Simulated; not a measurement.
# Single-point calculation, with input and output: Zn5O

The run: single-point calculation of Zn5O (P4/mmm, 6 atoms in the cell). Method and program: DFT, PBE, dispersion d3bjatm, plane waves, PAW, no spin polarisation.

The structure was made by a generator, so it may or may not be a known phase.

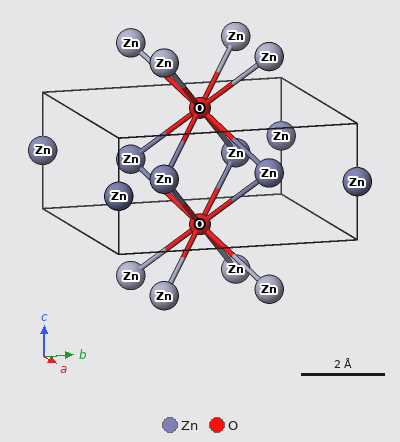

*The structure as given in the input (ball-and-stick view of the cell of the calculation, seen slightly off an axis; neighbours outside the cell are drawn fainter). An atom can appear more than once, as a periodic image.*

Input file:
```yaml
crystal:
  lattice:
    - [6.0578671748, 0.0, 0.0]
    - [0.0, 6.0578671748, 0.0]
    - [0.0, 0.0, 2.8675366133]
  atoms:
    - { symbol: Zn, position: [0.2799831209, 0.2799831209, 0.5] }
    - { symbol: Zn, position: [0.7200168791, 0.7200168791, 0.5] }
    - { symbol: Zn, position: [0.2799831209, 0.7200168791, 0.5] }
    - { symbol: Zn, position: [0.7200168791, 0.2799831209, 0.5] }
    - { symbol: Zn, position: [0.0, 0.0, 0.5] }
    - { symbol: O, position: [0.5, 0.5, 0.0] }
basis:
  ecutwfc: 420
  ecutrho_ratio: 12
kpoints:
  mp_grid: { grid: [6, 6, 14], shift: [0.5, 0.5, 0.5] }
hamiltonian:
  xc: pbe
  dispersion: d3bjatm
scf:
  occupations: { method: gaussian, width: 0.1 }
output:
  forces: true
  eigenvalues: true
  stress: true
```

Machine: 1 thread of Intel Xeon @ 2.50GHz (Skylake/Cascade Lake), 189 GiB of memory available, shared host.

Command:
```bash
dft run input.yaml --threads 1 --pin off --max-ram 2560MiB --backend cpu --events-out ev --progress --plain --runs-dir out
```

What the program printed:
```
Engine: dft, x86_64-unknown-linux-gnu
Pseudopotentials: kind: paw
Pseudopotential: Zn, paw, valence charge 12, recommended cutoff 420 eV (normal), Zn.paw
Pseudopotential: O, paw, valence charge 6, recommended cutoff 420 eV (normal), O.paw
Functional definition: PBE
  parameter kappa = 0.804
  parameter beta = 0.06672455060314922
  exchange = pbe_x(kappa = kappa, mu = beta*pi^2/3)
  correlation = pbe_c(beta = beta)
Crystal: 6 atoms, lattice volume = 105.232 Å³
Basis set: ecut = 420 eV, 2037 PW (Γ), exchange–correlation on 144×144×72 points (8 copies of the dense FFT grid, shifted against one another)
Bands: 40, of which v1, the nominal top of the filled ones, is band 33 counted from 1 (32 counted from 0)
Symmetry: 16 space group operations
Space group: P4/mmm (ITA 123), of the structure as read, at distance tolerance 4.7e-5 Å
k-points: 42 of 504
Non-local potential: Zn, projectors of the file, l = 0: 2, l = 1: 2, l = 2: 3, l = 3: 1
Non-local potential: O, projectors of the file, l = 0: 2, l = 1: 2, l = 2: 1
PAW form: soft (Blöchl's): semilocal exchange-correlation on the pseudo side does not see the compensation charge
PAW one-centre angular grid: Zn, 590 points (default); XC on 64 Gauss nodes
PAW one-centre angular grid: O, 110 points (default); XC on 64 Gauss nodes
Initial density: superposition of atomic densities (neutral atoms: chi_scale 0, normalization atom), corrected by the library's trained network
Initial wavefunctions: pseudopotential atomic-orbital guess
Functional: x = pbe(κ = 0.804, μ = 0.2195149727645171), c = pbe(β = 0.06672455060314922)
SCF iter   1: F=—  HF=-17161.097854 eV  |F-HF|=—  |Δ(HF+E_count)|=         —  Δρ=5.35e-3  dr2=6.55e-2  ethr=1.77e-3  ⟨swp⟩=8.0  Hψ=7018  notcnv=0  defer=1
preconditioner: auto → LDOS  [metal: Δε(μ)=0.008 eV  Ē_g=10.161 eV  σ=0.100 eV  W_gap=0.04  n_scr=30 (ndim 8)  ℏωp=29.4 eV  f_vac=0.019  D(μ)=2.56/eV (n_scr^D=12)  β→1.0]
SCF iter   2: F=—  HF=-17161.090179 eV  |F-HF|=—  |Δ(HF+E_count)|=   7.67e-3  Δρ=2.49e-3  dr2=5.99e-3  ethr=9.92e-5  ⟨swp⟩=3.0  Hψ=3476  notcnv=0  defer=72
SCF iter   3: F=—  HF=-17161.090229 eV  |F-HF|=—  |Δ(HF+E_count)|=   4.92e-5  Δρ=1.93e-3  dr2=3.38e-3  ethr=9.08e-6  ⟨swp⟩=2.0  Hψ=2995  notcnv=0  defer=72
SCF iter   4: F=—  HF=-17161.088990 eV  |F-HF|=—  |Δ(HF+E_count)|=   1.24e-3  Δρ=4.85e-4  dr2=7.25e-4  ethr=5.13e-6  ⟨swp⟩=2.0  Hψ=2695  notcnv=0  defer=72
SCF iter   5: F=—  HF=-17161.088828 eV  |F-HF|=—  |Δ(HF+E_count)|=   1.62e-4  Δρ=1.26e-4  dr2=5.24e-5  ethr=1.10e-6  ⟨swp⟩=2.9  Hψ=2990  notcnv=0  defer=72
SCF iter   6: F=—  HF=-17161.088818 eV  |F-HF|=—  |Δ(HF+E_count)|=   1.06e-5  Δρ=3.06e-5  dr2=1.89e-6  ethr=7.94e-8  ⟨swp⟩=2.9  Hψ=2945  notcnv=0  defer=72
SCF iter   7: F=—  HF=-17161.088818 eV  |F-HF|=—  |Δ(HF+E_count)|=   3.63e-7  Δρ=2.73e-5  dr2=4.67e-7  ethr=2.87e-9  ⟨swp⟩=2.0  Hψ=2953  notcnv=0  defer=72
SCF iter   8: F=-17161.088818 eV  HF=-17161.088818 eV  |F-HF|=5.13e-10  |Δ(HF+E_count)|=   2.18e-7  Δρ=3.04e-6  dr2=1.45e-8  ethr=1.52e-10  ⟨swp⟩=7.5  Hψ=9172  notcnv=0
SCF 1 converged in 8 iterations: F = -17161.088818 eV  dr2 = 1.45e-8
  greatest PAW one-centre occupation: 0.986 electrons in one spin orbital (limit 2), on the Zn atom at site 3 (counted from 0), in its partial waves of l = 2
SCF converged after 8 iterations
Free energy (F): -17161.088818 eV
Harris-Foulkes:  -17161.088818 eV  (|F-HF|=5.13e-10)
Internal energy: -17161.075631 eV  (E = F + TS)
E sigma→0 (E₀):  -17161.082224 eV
Entropy (-TS):   -0.013187 eV (-2.198 meV/atom)
Fermi energy:    7.681852 eV
--- Per-component energies (eV) ---
  E_band       = 50.360277
  E_kinetic    = 823.975452
  E_local      = -9371.950045  (includes V_loc(G=0)·N_el)
  E_nonlocal   = 3108.307071
  E_hartree    = 3921.865418
  E_xc         = -757.303744
  E_vxc        = -350.128757  (∫ρ·V_xc dr)
  E_paw        = -9286.986191  (= ΣΔE_a)
  E_vpaw       = -2003.571161  (= ΣTr[D̂ρ^β])
  E_aug_tail   = 0.000012  (compensation charges beyond the density's cutoff)
  E_ewald      = -5597.464784
  E_disp       = -1.518821  (pairwise vdW)
  E_smearing   = -0.013187  (= −TS)
  E_closure    = -0.000000  (closes the sum)
  Σ components = -17161.088818   (vs F -17161.088818, Δ=0.00e0)
--- Forces (eV/Å), atoms counted from 1 ---
  atom   1  Zn     0.02648886     0.02648886     0.00000000
  atom   2  Zn    -0.02648886    -0.02648886     0.00000000
  atom   3  Zn     0.02648886    -0.02648886     0.00000000
  atom   4  Zn    -0.02648886     0.02648886     0.00000000
  atom   5  Zn     0.00000000    -0.00000000     0.00000000
  atom   6  O     -0.00000000     0.00000000     0.00000000
  max |Σ_I F_I| component: 1.39e-17 eV/Å
--- Stress (GPa, compression-positive) ---
       -1.964760       0.000000       0.000000
        0.000000      -1.964760       0.000000
        0.000000       0.000000      -2.273964
  P = ⅓ Tr σ = -2.0678 GPa (-20.678 kbar)
--- Band table (eV; the first three rows and the last of 42) ---
  k-point 0: bands = ["-11.3308", "-0.5171", "-0.3686", "-0.3177", "-0.2368", "-0.2250", "0.0306", "0.0884", "0.0910", "0.1263", "0.2451", "0.2548", "0.2730", "0.2735", "0.3830", "0.4165", "0.4697", "0.5101", "0.5381", "0.6318", "0.6361", "0.7444", "0.7479", "0.8274", "0.8288", "0.8435", "1.0070", "1.9902", "2.0836", "4.3017", "4.8717", "5.0200", "6.0858", "6.1212", "7.5572", "9.8802", "9.9657", "13.2491", "15.6890", "15.7428"]
  k-point 1: bands = ["-11.2767", "-0.5093", "-0.3648", "-0.2973", "-0.1831", "-0.1701", "0.0444", "0.1242", "0.1288", "0.1485", "0.2134", "0.2148", "0.3163", "0.3382", "0.4240", "0.4399", "0.4585", "0.5440", "0.5478", "0.6102", "0.6141", "0.7246", "0.7249", "0.8021", "0.8069", "0.8464", "1.0132", "2.0844", "2.1800", "4.0074", "4.9219", "5.0565", "6.3251", "6.5597", "7.6823", "9.9584", "10.0056", "13.4847", "15.1764", "15.8277"]
  k-point 2: bands = ["-11.1767", "-0.5430", "-0.3507", "-0.2747", "-0.1016", "-0.0912", "0.0678", "0.1163", "0.1472", "0.1730", "0.2032", "0.2076", "0.3832", "0.4028", "0.4401", "0.4451", "0.5104", "0.5411", "0.5686", "0.5941", "0.6797", "0.6903", "0.7631", "0.7661", "0.8505", "0.8569", "1.0258", "2.2735", "2.3632", "3.4271", "5.1953", "5.3978", "6.7198", "7.1072", "7.9284", "10.0678", "10.0923", "13.1149", "13.8785", "15.8334"]
  k-point 41: bands = ["-10.7314", "-0.8441", "-0.2249", "-0.2005", "-0.1465", "0.0011", "0.0657", "0.1128", "0.1840", "0.1930", "0.2330", "0.3230", "0.3596", "0.3939", "0.4276", "0.4466", "0.5034", "0.5115", "0.5862", "0.5864", "0.6444", "0.7336", "0.7477", "0.7951", "0.9721", "1.0239", "1.9591", "3.5376", "3.5793", "4.7023", "5.8993", "6.0165", "6.9581", "8.4311", "9.4544", "9.7690", "10.1461", "11.6963", "11.7304", "12.5536"]
```

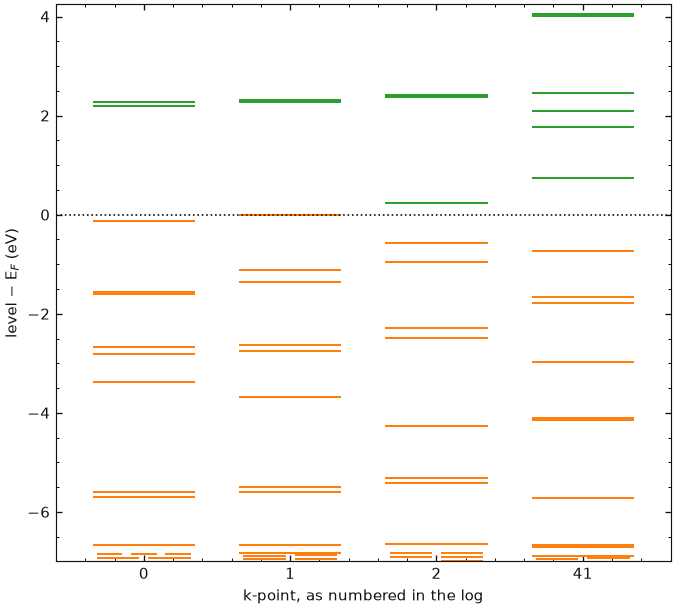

*Kohn–Sham levels near the Fermi level (dotted) at the few k-points that the log prints; levels within 0.02 eV of each other stand side by side.*

The system is metallic on the full mesh.

Key numbers:

| quantity | value |
| --- | --- |
| outcome | converged |
| space group (tolerance 0.01 Å) | P4/mmm (123) |
| electrons treated | 66 |
| free energy | −17161.0888 eV |
| Fermi energy | 7.682 eV |
| gap on the k-point mesh | none (metallic) |
| pressure | −2.07 GPa |
| largest force (length of the vector) | 0.037 eV/Å |
| wall time | 28 s |
| peak memory | 0.62 GiB |

Remarks:

Settings chosen away from the usual ones: basis.ecutrho_ratio set to 12; hamiltonian.dispersion set to d3bjatm; kpoints.mp_grid.shift set to [0.5, 0.5, 0.5].
